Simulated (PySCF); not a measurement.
Geometry relaxation of Si₂S₂Cl₄

Si₂S₂Cl₄ (cyclo-(Cl2SiS)2), computed with PBE0-D3(BJ)/def2-SVP geometry optimisation, gas phase (PySCF 2.14.0).

It belongs to a series of runs on one base structure; here: Cl, n=2.

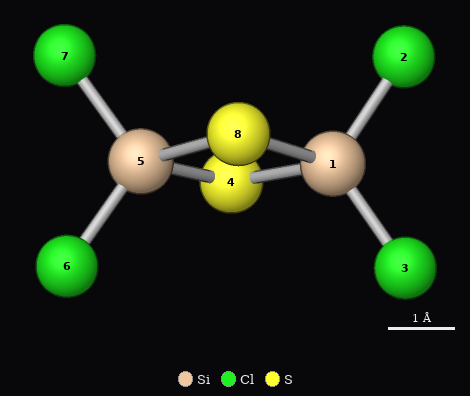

Fig. 1: The input geometry (ball-and-stick view, seen at a tilt; atoms are numbered from 1 in the order of the input).

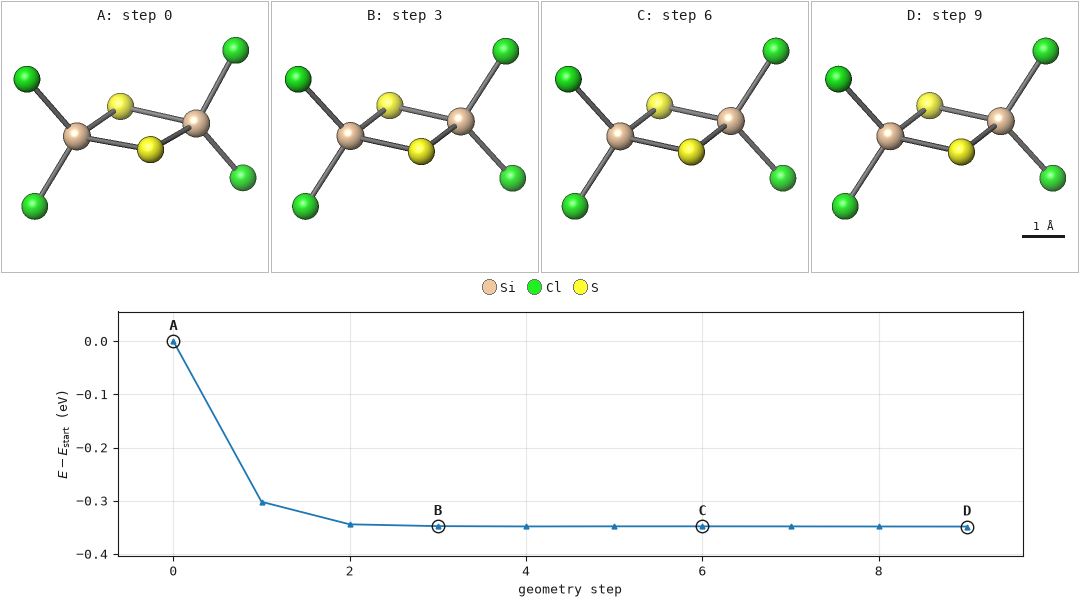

Fig. 2: Frames of the relaxation (ball-and-stick view, seen at a tilt) above the curves, on which the letters mark them (steps are counted from 0).

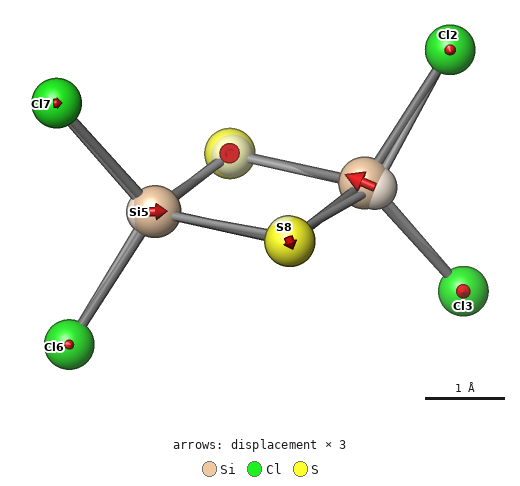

Fig. 3: Start (faint) and end (solid) with the displacements as red arrows, magnified 3 times (ball-and-stick view, seen at a tilt). The two geometries are laid on each other by the best rigid fit. Si1 moves most after the best rigid fit: 0.14 Å. Largest moves by element: Si 0.14 Å, S 0.12 Å, Cl 0.06 Å. Among the contacts that change: Si1–Cl3 1.956 → 2.042 Å, S4–Si5 2.076 → 2.137 Å, Si5–S8 2.188 → 2.135 Å, Si1–S4 2.178 → 2.135 Å. Among the angles that change: S4–Si1–S8 92.5° → 100.0°, Si1–S4–Si5 87.5° → 80.0°, Cl3–Si1–S8 118.4° → 112.2°. Over 9 geometry steps the energy falls by 0.348 eV. The largest force component goes from 3 to 0.012 eV/Å. (Atoms are counted from 1 in the order of the input.)

The input and output of the run follow.

**Input**
```
{"job": {"xc": "PBE0", "basis": "def2-SVP", "d3": "d3bj", "grid": 1, "maxiter": 40, "shake": 0.03, "kind": "geom"}, "charge": 0, "multiplicity": 1}
Si     0.038200    -0.856080    -1.239480
Cl     0.264000    -0.009100    -3.070800
Cl    -0.423850    -2.753730    -1.345860
S     -1.465660     0.288780    -0.157230
Si     0.015180     0.760860     1.219160
Cl    -0.294730    -0.003930     3.048730
Cl     0.390500     2.741800     1.337660
S      1.614590    -0.254260     0.124110
```

The first line tells a small driver script what to run in PySCF; the rest is the geometry in Å.

Launched with:
```bash
OMP_NUM_THREADS=1 python <driver script> task.json out
```

**Log**
```
step   0  E = -3214.38689876  max force = 0.058053
step   1  E = -3214.39799442  max force = 0.023753
step   2  E = -3214.39955093  max force = 0.005275
step   3  E = -3214.39967646  max force = 0.001672
step   4  E = -3214.39969703  max force = 0.000881
step   5  E = -3214.39969028  max force = 0.001570
step   6  E = -3214.39968962  max force = 0.001275
step   7  E = -3214.39969466  max force = 0.001027
step   8  E = -3214.39970032  max force = 0.000683
step   9  E = -3214.39970552  max force = 0.000236
optimisation converged
```

**Trajectory as extended XYZ (Å, eV, eV/Å), 10 frames, from step=0 to step=9**
```
8
Properties=species:S:1:pos:R:3:forces:R:3 step=0 energy=-87467.92272
Si    0.0382   -0.8561   -1.2395    0.3898   2.9852   1.5623
Cl    0.2640   -0.0091   -3.0708    0.0950  -0.1616  -0.3202
Cl   -0.4239   -2.7537   -1.3459   -0.2802  -1.8160  -0.2010
S    -1.4657    0.2888   -0.1572   -1.3196  -0.3307  -0.7157
Si    0.0152    0.7609    1.2192    1.0987  -0.6618  -1.2710
Cl   -0.2947   -0.0039    3.0487   -0.0698  -0.1827   0.7066
Cl    0.3905    2.7418    1.3377    0.0548   0.4429   0.1870
S     1.6146   -0.2543    0.1241    0.0312  -0.2754   0.0520
8
Properties=species:S:1:pos:R:3:forces:R:3 step=1 energy=-87468.22465
Si    0.0135   -0.7834   -1.1832    0.0676   1.2214   0.5004
Cl    0.2971   -0.0094   -3.0469    0.0247  -0.0493  -0.1694
Cl   -0.3841   -2.7410   -1.3335   -0.0819  -0.7480  -0.0627
S    -1.5647    0.2937   -0.1686   -0.1972  -0.2427  -0.2553
Si    0.0154    0.7267    1.1618    0.5622  -0.1951  -0.4020
Cl   -0.2701   -0.0183    3.0274   -0.0559  -0.1046   0.2748
Cl    0.3985    2.7173    1.3319   -0.0176   0.1921   0.0467
S     1.6326   -0.2712    0.1275   -0.3020  -0.0738   0.0675
8
Properties=species:S:1:pos:R:3:forces:R:3 step=2 energy=-87468.26700
Si    0.0048   -0.7433   -1.1697   -0.0767   0.2713  -0.0679
Cl    0.3102    0.0028   -3.0486   -0.0054  -0.0232  -0.0157
Cl   -0.3536   -2.7366   -1.3403   -0.0050  -0.1786  -0.0104
S    -1.5919    0.2807   -0.1683    0.0423  -0.0875  -0.0545
Si    0.0234    0.7119    1.1480    0.1513   0.0484   0.0731
Cl   -0.2668   -0.0315    3.0284   -0.0224  -0.0168   0.0202
Cl    0.3876    2.7142    1.3318   -0.0409   0.0000  -0.0033
S     1.6245   -0.2839    0.1351   -0.0432  -0.0135   0.0584
8
Properties=species:S:1:pos:R:3:forces:R:3 step=3 energy=-87468.27042
Si    0.0056   -0.7320   -1.1764   -0.0549   0.0558  -0.0860
Cl    0.3125    0.0128   -3.0564   -0.0055  -0.0129   0.0221
Cl   -0.3389   -2.7356   -1.3551    0.0160  -0.0246  -0.0026
S    -1.5899    0.2713   -0.1658    0.0236  -0.0269  -0.0151
Si    0.0273    0.7082    1.1549    0.0386   0.0358   0.0838
Cl   -0.2725   -0.0388    3.0349   -0.0038   0.0038  -0.0272
Cl    0.3717    2.7145    1.3406   -0.0276  -0.0312  -0.0044
S     1.6224   -0.2862    0.1396    0.0136   0.0002   0.0294
8
Properties=species:S:1:pos:R:3:forces:R:3 step=4 energy=-87468.27098
Si    0.0092   -0.7219   -1.1848   -0.0095  -0.0453  -0.0332
Cl    0.3169    0.0292   -3.0609   -0.0021   0.0044   0.0198
Cl   -0.3185   -2.7312   -1.3745    0.0197   0.0442   0.0000
S    -1.5876    0.2617   -0.1650   -0.0035   0.0061   0.0023
Si    0.0264    0.7024    1.1636   -0.0146  -0.0015   0.0336
Cl   -0.2812   -0.0522    3.0390    0.0046   0.0029  -0.0263
Cl    0.3510    2.7104    1.3548   -0.0116  -0.0194   0.0004
S     1.6221   -0.2839    0.1442    0.0171   0.0087   0.0033
8
Properties=species:S:1:pos:R:3:forces:R:3 step=5 energy=-87468.27080
Si    0.0155   -0.7116   -1.1923    0.0241  -0.0807   0.0133
Cl    0.3245    0.0528   -3.0614    0.0012   0.0187   0.0050
Cl   -0.2936   -2.7233   -1.3967    0.0146   0.0608  -0.0002
S    -1.5874    0.2520   -0.1667   -0.0152   0.0188   0.0107
Si    0.0208    0.6936    1.1714   -0.0378  -0.0233  -0.0126
Cl   -0.2917   -0.0736    3.0397    0.0060  -0.0054  -0.0092
Cl    0.3273    2.7021    1.3735   -0.0009  -0.0001   0.0057
S     1.6229   -0.2777    0.1488    0.0082   0.0113  -0.0127
8
Properties=species:S:1:pos:R:3:forces:R:3 step=6 energy=-87468.27078
Si    0.0237   -0.7017   -1.1986    0.0420  -0.0656   0.0471
Cl    0.3338    0.0807   -3.0591    0.0041   0.0266  -0.0116
Cl   -0.2682   -2.7131   -1.4193    0.0062   0.0416  -0.0034
S    -1.5883    0.2430   -0.1704   -0.0160   0.0174   0.0124
Si    0.0122    0.6832    1.1781   -0.0390  -0.0302  -0.0474
Cl   -0.3027   -0.1001    3.0377    0.0030  -0.0157   0.0125
Cl    0.3036    2.6915    1.3946    0.0041   0.0169   0.0106
S     1.6241   -0.2691    0.1532   -0.0044   0.0090  -0.0201
8
Properties=species:S:1:pos:R:3:forces:R:3 step=7 energy=-87468.27091
Si    0.0239   -0.7019   -1.1980    0.0366  -0.0528   0.0381
Cl    0.3340    0.0813   -3.0583    0.0034   0.0241  -0.0096
Cl   -0.2683   -2.7126   -1.4187    0.0051   0.0303  -0.0050
S    -1.5890    0.2429   -0.1706   -0.0112   0.0141   0.0106
Si    0.0117    0.6828    1.1774   -0.0345  -0.0226  -0.0384
Cl   -0.3023   -0.1005    3.0374    0.0025  -0.0147   0.0107
Cl    0.3040    2.6913    1.3939    0.0022   0.0129   0.0105
S     1.6242   -0.2690    0.1531   -0.0042   0.0088  -0.0169
8
Properties=species:S:1:pos:R:3:forces:R:3 step=8 energy=-87468.27107
Si    0.0244   -0.7024   -1.1971    0.0276  -0.0351   0.0234
Cl    0.3344    0.0824   -3.0571    0.0023   0.0194  -0.0049
Cl   -0.2686   -2.7122   -1.4181    0.0044   0.0167  -0.0070
S    -1.5898    0.2428   -0.1708   -0.0052   0.0092   0.0076
Si    0.0108    0.6824    1.1765   -0.0272  -0.0115  -0.0235
Cl   -0.3017   -0.1010    3.0369    0.0018  -0.0124   0.0062
Cl    0.3045    2.6912    1.3929   -0.0009   0.0055   0.0101
S     1.6244   -0.2688    0.1530   -0.0027   0.0082  -0.0120
8
Properties=species:S:1:pos:R:3:forces:R:3 step=9 energy=-87468.27121
Si    0.0254   -0.7038   -1.1958    0.0122  -0.0054   0.0069
Cl    0.3347    0.0838   -3.0554    0.0014   0.0117  -0.0002
Cl   -0.2697   -2.7122   -1.4174    0.0051   0.0000  -0.0088
S    -1.5905    0.2426   -0.1714    0.0002   0.0007   0.0023
Si    0.0092    0.6823    1.1752   -0.0120   0.0001  -0.0061
Cl   -0.3007   -0.1014    3.0363   -0.0002  -0.0099   0.0015
Cl    0.3054    2.6911    1.3920   -0.0058  -0.0026   0.0090
S     1.6245   -0.2680    0.1528   -0.0007   0.0055  -0.0046
```

**Results in brief**

```csv
quantity,value
outcome,converged
total energy,−3214.399706 hartree
dipole moment,0.00 D
point group,D2h
hardware,"1 CPU thread, shared host"
wall time,2.5 min
peak memory,0.65 GiB
```

Hardware: one thread of Arm Neoverse V1. The machine was shared with other jobs.
